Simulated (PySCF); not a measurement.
# Run report: Ru⁻, atomic calculation

- system: Ru⁻, configuration 1s2 2s2 2p6 3s2 3p6 3d10 4s2 4p6 4d7 5s2, multiplicity 4.
- method: unrestricted r2SCAN, def2-QZVPPD with ECP28, scalar-relativistic core potential (PySCF)

Summary:

```
                                                quantity                                        value
                                                 outcome  converged; a filled orbital lies above zero
total energy (valence electrons, under a core potential)                           −94.872660 hartree
                                                    ⟨S²⟩                                        3.788
                                                    ⟨L²⟩                                        12.03
                                          SCF iterations                                            8
                                                hardware                    1 CPU thread, shared host
                                                CPU time                      2.8 s (integrals apart)
```

Notes:

The highest filled orbital (4d, 1.47 eV) lies above zero. That is common for anions, where the functional's self-interaction leaves the outer electrons unbound; only the finite basis holds them, so such levels depend on it.

Input:
```python
from pyscf import gto, scf, dft, mp, cc
mol = gto.M(atom="Ru 0 0 0", charge=-1, spin=3, symmetry="D2h",
            basis="def2-QZVPPD",
            ecp="def2-QZVPPD")
mf = dft.UKS(mol, xc="R2SCAN")
mf.irrep_nelec = {'Ag': (4, 3), 'B1g': (1, 1), 'B2g': (1, 0), 'B3g': (1, 0), 'B1u': (1, 1), 'B2u': (1, 1), 'B3u': (1, 1)}
mf.kernel()
```

The script is an equivalent of what the driver set up; the driver started from orbitals of its own, so the log can be shorter than this script's would be, and it computed the properties (radii, ⟨L²⟩, response) afterwards. It held the occupations shell by shell, which the script's counts by irreducible representation don't always enforce.

The program's output (extracts):
```
damping factor = 0
level_shift factor = 0
DIIS = <class 'pyscf.scf.diis.CDIIS'>
diis_start_cycle = 1
diis_space = 10
diis_damp = 0
SCF conv_tol = 1e-09
SCF conv_tol_grad = None
number electrons alpha = 10  beta = 7
XC functionals = R2SCAN
    J. W. Furness, A. D. Kaplan, J. Ning, J. P. Perdew, and J. Sun.,  J. Phys. Chem. Lett. 11, 8208-8215 (2020)
    J. W. Furness, A. D. Kaplan, J. Ning, J. P. Perdew, and J. Sun.,  J. Phys. Chem. Lett. 11, 9248-9248 (2020)
    J. W. Furness, A. D. Kaplan, J. Ning, J. P. Perdew, and J. Sun.,  J. Phys. Chem. Lett. 11, 8208-8215 (2020)
    J. W. Furness, A. D. Kaplan, J. Ning, J. P. Perdew, and J. Sun.,  J. Phys. Chem. Lett. 11, 9248-9248 (2020)
cycle= 1 E= -94.8715797588469  delta_E= -0.0166  |g|= 0.0546  |ddm|= 0.924
cycle= 2 E= -94.869725977445  delta_E= 0.00185  |g|= 0.0841  |ddm|= 0.291
cycle= 3 E= -94.8726356025232  delta_E= -0.00291  |g|= 0.00722  |ddm|= 0.0963
cycle= 4 E= -94.8726598976602  delta_E= -2.43e-05  |g|= 0.000636  |ddm|= 0.0394
cycle= 5 E= -94.8726602563732  delta_E= -3.59e-07  |g|= 0.000127  |ddm|= 0.00673
cycle= 6 E= -94.8726602808174  delta_E= -2.44e-08  |g|= 1.51e-05  |ddm|= 0.00276
cycle= 7 E= -94.8726602822269  delta_E= -1.41e-09  |g|= 1.49e-06  |ddm|= 0.000773
cycle= 8 E= -94.8726602822307  delta_E= -3.87e-12  |g|= 1.31e-07  |ddm|= 1.96e-05
converged SCF energy = -94.8726602822307  <S^2> = 3.7879959  2S+1 = 4.0189531
```

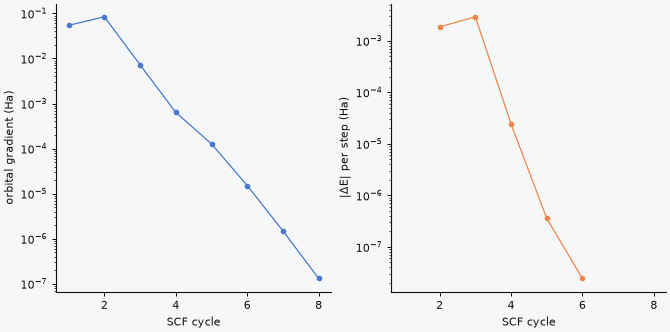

Fig. 1: Convergence: orbital gradient and change of the energy from step to step (the smallest changes aren't drawn) against the SCF cycle. The residual falls almost steadily, with no more than small rises or pauses. It goes from 0.055 to 1.3×10⁻⁷ in 8 steps.

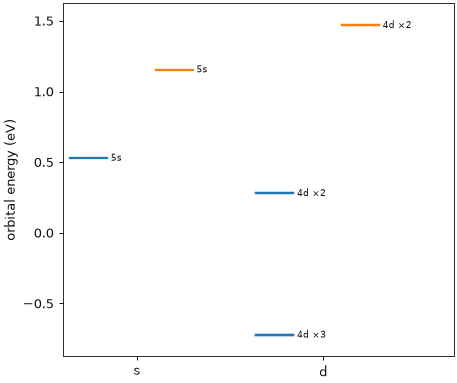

Fig. 2: Orbital energies of the mean field, from the top down to −0.722 eV, by angular momentum, α spin at the left of each column and β at the right; ×n counts the orbitals under one label. The highest filled orbital is 4d β at 1.47 eV, the lowest empty one d β at 3.10 eV. A filled level above zero isn't a property of the atom (see the remarks).
